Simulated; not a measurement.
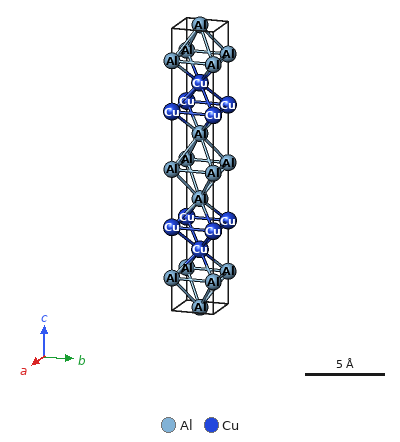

**Figure 1.** The structure (ball-and-stick view of the cell 2 times as large as that of the calculation, set on its symmetry axes, seen slightly off an axis). Near neighbours in the crystal (not all of them lie inside the picture): Al has 8 Al at 2.79 to 2.91 Å and 4 Cu at 2.58 Å; Al has 12 Al at 2.79 to 2.91 Å; Cu has 4 Al at 2.58 Å and 8 Cu at 2.58 to 2.79 Å.

**Single-point calculation, with input and output: Al₃Cu₂**

- system: Al₃Cu₂ (I4/mmm, 5 atoms in the cell)
- method: DFT, PBE, plane waves, PAW, no spin polarisation

The structure was made by a generator, so it may or may not be a known phase.

**Input**
```yaml
crystal:
  lattice:
    - [-1.3940038988, 1.3940038988, 9.2668502906]
    - [1.3940038988, -1.3940038988, 9.2668502906]
    - [1.3940038988, 1.3940038988, -9.2668502906]
  atoms:
    - { symbol: Al, position: [0.1151994376, 0.1151994376, 0.0] }
    - { symbol: Al, position: [0.8848005624, 0.8848005624, 0.0] }
    - { symbol: Al, position: [0.5, 0.5, 0.0] }
    - { symbol: Cu, position: [0.7050020058, 0.7050020058, 0.0] }
    - { symbol: Cu, position: [0.2949979942, 0.2949979942, 0.0] }
basis:
  ecutwfc: 420
kpoints:
  mp_grid: { grid: [18, 18, 18] }
hamiltonian:
  xc: pbe
scf:
  occupations: { method: methfessel_paxton, width: 0.3 }
  mixing: { preconditioner: kerker }
output:
  forces: true
  eigenvalues: true
  stress: true
```

Launched with:
```bash
dft run input.yaml --threads 1 --pin off --max-ram 2560MiB --backend cpu --events-out ev --progress --plain --runs-dir out
```

**The program's output**
```
basis.fft_grid_basis auto: the FFT boxes are laid along the combinations [[1, 0, 1], [0, 1, 1], [0, 0, 1]] of the cell's own vectors, 2.788, 2.788 and 9.474 Å long. The dense box has 20×20×64 points. Along the cell's own vectors, as sized, it would have 64×64×64, 10.24 times as many. Of the 16 symmetry operations that the crystal satisfies within crystal.symmetry.tolerance (time reversal apart; of a slab, those that keep its plane) the dense box along the cell's own vectors carries 16, and the one as laid loses 12 of those. basis.fft_grid_basis: typed keeps the cell's own vectors: state it where this run's energies or levels are differenced outside the engine with another run's, or held beside a run that keeps those vectors.
Engine: dft, x86_64-unknown-linux-gnu
Pseudopotentials: kind: paw
Pseudopotential: Al, paw, valence charge 3, recommended cutoff 420 eV (normal), Al.paw
Pseudopotential: Cu, paw, valence charge 19, recommended cutoff 420 eV (normal), Cu.paw
Functional definition: PBE
  parameter kappa = 0.804
  parameter beta = 0.06672455060314922
  exchange = pbe_x(kappa = kappa, mu = beta*pi^2/3)
  correlation = pbe_c(beta = beta)
Crystal: 5 atoms, lattice volume = 72.031 Å³
Basis set: ecut = 420 eV, 1435 PW (Γ), FFT grids on a1+a3, a2+a3, a3, exchange–correlation on 40×40×128 points (8 copies of the dense FFT grid, shifted against one another)
Bands: 29, of which v1, the nominal top of the filled ones, is band 24 counted from 1 (23 counted from 0)
Symmetry: 16 space group operations
Space group: I4/mmm (ITA 139), of the structure as read, at distance tolerance 4.2e-5 Å
k-points: 480 of 5832
Non-local potential: Al, projectors of the file, l = 0: 2, l = 1: 2, l = 2: 1
Non-local potential: Cu, projectors of the file, l = 0: 3, l = 1: 2, l = 2: 3, l = 3: 1
PAW form: soft (Blöchl's): semilocal exchange-correlation on the pseudo side does not see the compensation charge
PAW one-centre angular grid: Al, 110 points (default); XC on 64 Gauss nodes
PAW one-centre angular grid: Cu, 590 points (default); XC on 64 Gauss nodes
Initial density: superposition of atomic densities (neutral atoms: chi_scale 0, normalization atom), corrected by the library's trained network
Initial wavefunctions: pseudopotential atomic-orbital guess
Functional: x = pbe(κ = 0.804, μ = 0.2195149727645171), c = pbe(β = 0.06672455060314922)
SCF iter   1: F=—  HF=-14863.251897 eV  |F-HF|=—  |Δ(HF+E_count)|=         —  Δρ=1.83e-3  dr2=3.66e-3  ethr=1.77e-3  ⟨swp⟩=6.4  Hψ=61190  notcnv=0
SCF iter   2: F=—  HF=-14863.251927 eV  |F-HF|=—  |Δ(HF+E_count)|=   2.98e-5  S|Δr|=    0.00e0  Δρ=1.73e-3  dr2=1.22e-3  ethr=7.78e-6  ⟨swp⟩=2.2  Hψ=23497  notcnv=0
SCF iter   3: F=—  HF=-14863.251801 eV  |F-HF|=—  |Δ(HF+E_count)|=   1.26e-4  S|Δr|=    0.00e0  Δρ=9.98e-4  dr2=8.82e-4  ethr=2.59e-6  ⟨swp⟩=2.1  Hψ=20485  notcnv=0
SCF iter   4: F=—  HF=-14863.251706 eV  |F-HF|=—  |Δ(HF+E_count)|=   9.45e-5  S|Δr|=    0.00e0  Δρ=2.34e-4  dr2=5.18e-5  ethr=1.88e-6  ⟨swp⟩=1.8  Hψ=18655  notcnv=0
SCF iter   5: F=—  HF=-14863.251758 eV  |F-HF|=—  |Δ(HF+E_count)|=   5.12e-5  S|Δr|=    0.00e0  Δρ=6.13e-5  dr2=2.24e-6  ethr=1.10e-7  ⟨swp⟩=2.1  Hψ=20174  notcnv=0
SCF iter   6: F=—  HF=-14863.251757 eV  |F-HF|=—  |Δ(HF+E_count)|=   3.36e-7  S|Δr|=    0.00e0  Δρ=1.43e-5  dr2=2.20e-7  ethr=4.76e-9  ⟨swp⟩=1.0  Hψ=13705  notcnv=0
SCF iter   7: F=-14863.251757 eV  HF=-14863.251757 eV  |F-HF|=2.54e-8  |Δ(HF+E_count)|=   7.22e-9  S|Δr|=    0.00e0  Δρ=8.02e-6  dr2=3.10e-8  ethr=2.13e-10  ⟨swp⟩=5.5  Hψ=51197  notcnv=0
SCF 1 converged in 7 iterations: F = -14863.251757 eV  dr2 = 3.10e-8
  greatest PAW one-centre occupation: 1.000 electrons in one spin orbital (limit 2), on the Cu atom at site 4 (counted from 0), in its partial waves of l = 0
SCF converged after 7 iterations
Stability not checked: this state was not tested for a lower state beside it, because cold or Methfessel-Paxton smearing, or corrected tetrahedra, fill the levels in a way that the test cannot read (fill_not_monotonic; see scf.lower_state_search)
Free energy (F): -14863.251757 eV
Harris-Foulkes:  -14863.251757 eV  (|F-HF|=2.54e-8)
Internal energy: -14863.250094 eV  (E = F + TS)
E sigma→0 (E₀):  -14863.251341 eV
Entropy (-TS):   -0.001664 eV (-0.333 meV/atom)
Fermi energy:    11.010099 eV
--- Per-component energies (eV) ---
  E_band       = -895.359443
  E_kinetic    = 668.837163
  E_local      = -17820.530885  (includes V_loc(G=0)·N_el)
  E_nonlocal   = 808.162053
  E_hartree    = 8339.489023
  E_xc         = -298.997052
  E_vxc        = -318.926799  (∫ρ·V_xc dr)
  E_paw        = -4726.228466  (= ΣΔE_a)
  E_vpaw       = -911.853439  (= ΣTr[D̂ρ^β])
  E_aug_tail   = 0.000550  (compensation charges beyond the density's cutoff)
  E_ewald      = -1833.982481
  E_smearing   = -0.001664  (= −TS)
  E_closure    = 0.000000  (closes the sum)
  Σ components = -14863.251757   (vs F -14863.251757, Δ=0.00e0)
--- Forces (eV/Å), atoms counted from 1 ---
  atom   1  Al     0.00000000    -0.00000000     0.00901968
  atom   2  Al    -0.00000000    -0.00000000    -0.00901968
  atom   3  Al    -0.00000000     0.00000000    -0.00000000
  atom   4  Cu     0.00000000     0.00000000    -0.00609718
  atom   5  Cu    -0.00000000     0.00000000     0.00609718
  max |Σ_I F_I| component: 3.47e-18 eV/Å
--- Stress (GPa, compression-positive) ---
       -0.032759       0.000000      -0.000000
        0.000000      -0.032759      -0.000000
       -0.000000      -0.000000       0.011046
  P = ⅓ Tr σ = -0.0182 GPa (-0.182 kbar)
--- Band table (eV; the first three rows and the last of 480) ---
  k-point 0: bands = ["-102.0372", "-102.0294", "-59.4444", "-59.4086", "-59.3884", "-59.3884", "-59.3659", "-59.3659", "0.1664", "1.6496", "2.4594", "5.8882", "6.7044", "6.9186", "7.5525", "7.6835", "7.6835", "8.1615", "8.1797", "8.3701", "8.3701", "8.5944", "8.7883", "15.1275", "17.3353", "17.4546", "18.1382", "18.1382", "18.7813"]
  k-point 1: bands = ["-102.0370", "-102.0295", "-59.4440", "-59.4099", "-59.3890", "-59.3872", "-59.3670", "-59.3663", "0.2846", "1.7617", "2.5802", "5.9644", "6.7280", "6.9587", "7.5542", "7.6590", "7.6629", "8.0826", "8.2815", "8.3128", "8.3730", "8.5699", "8.9439", "15.2648", "15.9625", "17.1525", "17.3545", "17.3922", "18.2795"]
  k-point 2: bands = ["-102.0364", "-102.0296", "-59.4429", "-59.4131", "-59.3909", "-59.3846", "-59.3701", "-59.3675", "0.6380", "2.0959", "2.9401", "6.1787", "6.7985", "7.0450", "7.5573", "7.5895", "7.6361", "7.9389", "8.2167", "8.3828", "8.4267", "8.6299", "9.2861", "14.3944", "15.6076", "15.6216", "16.1127", "16.8749", "17.8677"]
  k-point 479: bands = ["-102.0371", "-102.0294", "-59.4444", "-59.4086", "-59.3884", "-59.3884", "-59.3658", "-59.3658", "0.3830", "0.9259", "3.9148", "4.4060", "6.7044", "6.7381", "7.5526", "7.6834", "7.6834", "8.1615", "8.2277", "8.3702", "8.3702", "8.5944", "10.5579", "12.6330", "17.4557", "17.9325", "17.9325", "18.9461", "19.5100"]
```

**Results in brief**

```tsv
quantity	value
outcome	converged
space group (tolerance 0.01 Å)	I4/mmm (139)
electrons treated	47
free energy	−14863.2518 eV
Fermi energy	11.010 eV
gap on the k-point mesh	none (metallic)
pressure	−0.02 GPa
largest force (length of the vector)	0.009 eV/Å
hardware	1 thread of Intel Xeon @ 2.50GHz (Skylake/Cascade Lake), 128 GiB of memory available, shared host
wall time	57 s
peak memory	0.92 GiB
```

Settings chosen away from the usual ones: scf.occupations.method set to methfessel_paxton (from gaussian); scf.occupations.width set to 0.3 (from 0.1); scf.mixing.preconditioner set to kerker. These settings are looser than, or depart from, a standard set-up, so the numbers are not reference values for this system.
